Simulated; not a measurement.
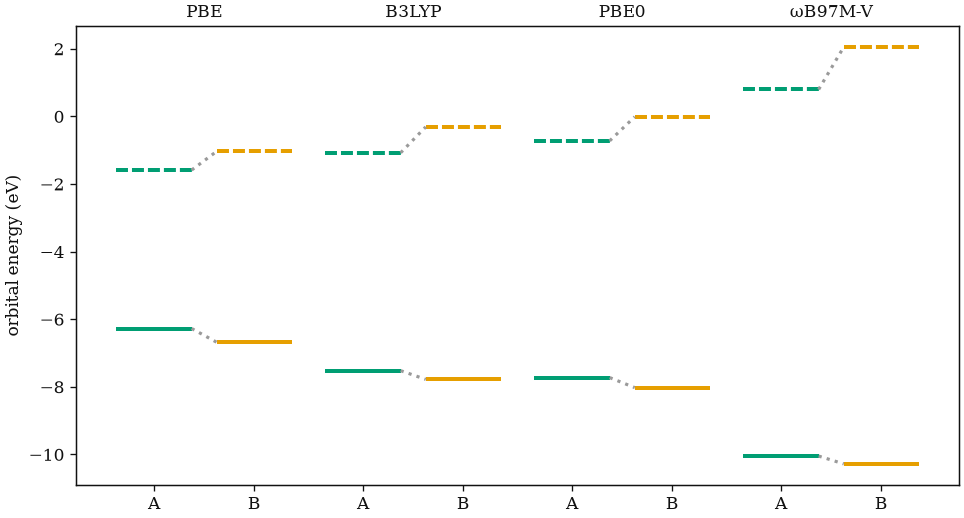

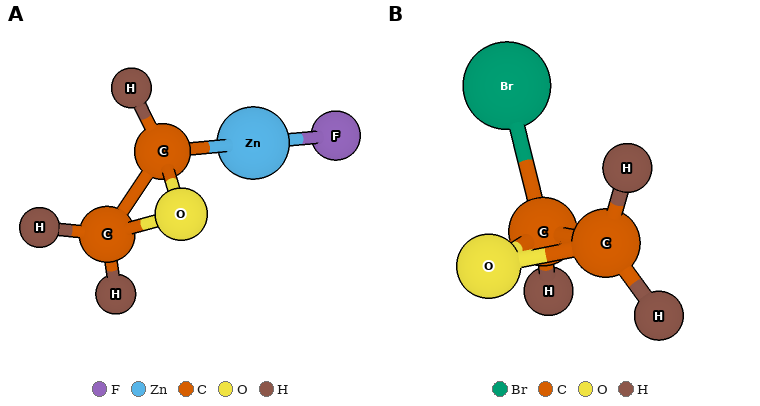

One change: A, C₂H₃FOZn (SMILES [F][Zn][C@H]1CO1), becomes B, C₂H₃BrO (SMILES Br[C@H]1CO1). ZnF (bound through Zn) on C is replaced by Br. HOMO (solid) and LUMO (dashed) computed in def2-TZVPP at PBE0-D4/def2-TZVP geometries, both minima by their frequencies, gas phase. Empty levels above zero depend strongly on the basis.

What does the change do to HOMO and LUMO?

PBE: the HOMO falls by 0.41 eV, the LUMO rises by 0.55 eV, and the separation goes from 4.69 to 5.65 eV. B3LYP: the HOMO falls by 0.26 eV, the LUMO rises by 0.77 eV, and the separation goes from 6.45 to 7.47 eV. PBE0: the HOMO falls by 0.30 eV, the LUMO rises by 0.71 eV, and the separation goes from 7.00 to 8.01 eV. ωB97M-V: the HOMO falls by 0.23 eV, the LUMO rises by 1.25 eV, and the separation goes from 10.85 to 12.33 eV.

Do the functionals agree on the effect?

They agree on the direction for both levels; the HOMO shift lies between −0.41 and −0.23 eV and the LUMO shift between 0.55 and 1.25 eV, while the separations themselves differ by up to 6.7 eV between functionals.

Caveats: one conformer of each flexible molecule.
